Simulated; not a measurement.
# TiO2 monolayer (2H), mode at Γ of 307.3i cm⁻¹, pattern of space group no. 1: energy from the parent against largest atomic shift, fitted and tested on a withheld row

System: TiO2 monolayer (2H), mode at Γ of 307.3i cm⁻¹, pattern of space group no. 1, 1 Ti and 2 O in the cell. Cell as run: a = 2.824, b = 2.824, c = 28.700 Å, angles 90.0, 90.0, 120.0°, 3 atoms. From the study “TiO2 monolayer (2H): a soft mode frozen in”.

Method: DFT LDA, scalar-relativistic, plane waves, PAW. Settings shared by all rows: cutoff 420 eV, 12×12×1 k-mesh. Each path keeps the symmetry of its pattern, so a lower phase may lie along a pattern not tried. In a sheet or slab the interpolated bending branch near Γ is rough, since the rotational sum rule isn't imposed. The starting cell was built on a prototype and not taken from a measurement.

Computed values, one withheld:

| largest atomic shift (Å) | energy from the parent (meV/atom) |
| --- | --- |
| 0 | 0.0 |
| 0.04 | -2.9 |
| 0.08 | -10.3 |
| 0.14 | ? |
| 0.22 | -35.3 |
| 0.32 | -14.3 |
| 0.45 | 100.6 |

What energy from the parent should the row at largest atomic shift = 0.14 Å hold? Fit a suitable law to the other rows.

**Law.** Measured from the parent, where it is zero, the energy is expanded in even powers of the amplitude, as for a mode whose two signs are alike. In symbols, E = c2 u² + c4 u⁴ + c6 u⁶, with energy from the parent in meV/atom.

**Fit.** Least squares on 5 rows gives c2 = -1437.39, c4 = 15902.5 and c6 = -31365.1.

| largest atomic shift (Å) | computed | fit | computed − fit |
| --- | --- | --- | --- |
| 0.04 | -2.9 | -2.26 | -0.64 |
| 0.08 | -10.3 | -8.56 | -1.74 |
| 0.22 | -35.3 | -35.87 | 0.57 |
| 0.32 | -14.3 | -14.12 | -0.18 |
| 0.45 | 100.6 | 100.58 | 0.02 |

The quadratic term is negative, so the parent is unstable along this mode; the fit's minimum lies at u = 0.232 Å, 36.2 meV/atom down.

**Prediction.** At largest atomic shift = 0.14 Å the law predicts -22.30 meV/atom. The computed value is -24.5 meV/atom, 2.20 below the prediction (9.9 % of it). The row lies between fitted rows, so this is an interpolation. The miss is 2.5 times the rms residual of the fit, 0.87.

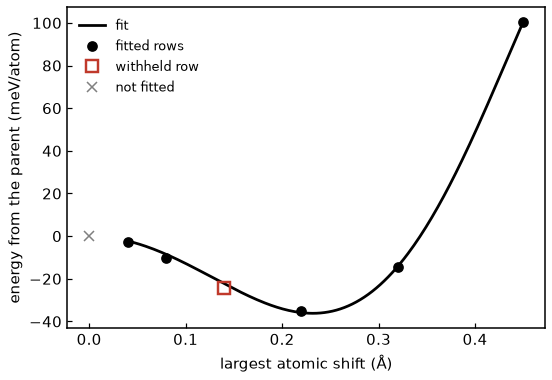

The rows, the fitted law and the withheld row.

Wall times in the study that this comes from, which may hold more runs than are used here (LDA, TiO2, 3 atoms, cutoff 420 eV), all on 8 threads of Intel Xeon 6975P-C (Granite Rapids), shared host:

| run | k-mesh | q-mesh | runs | wall time |
| --- | --- | --- | --- | --- |
| SCF | 9×9×1 | – | 1 | 0.9 s |
| cell relaxation | 9×9×1 | – | 1 | 10 s |
| cell relaxation | 12×12×1 | – | 4 | 3.4 s to 1.7 min each |
| DFPT phonons and Raman tensors | 12×12×1 | 6×6×1 | 1 | 3.6 min |
| SCF | 12×12×1 | – | 22 | 0.75 to 7.1 s each |
| DFPT phonons and Raman tensors | 12×12×1 | – | 2 | 1.9 to 3.6 min each |

[Hosts, paths, dates, database ids (printed as entryN), source tags and the programs' standing remarks are cut or masked in the printed files.]
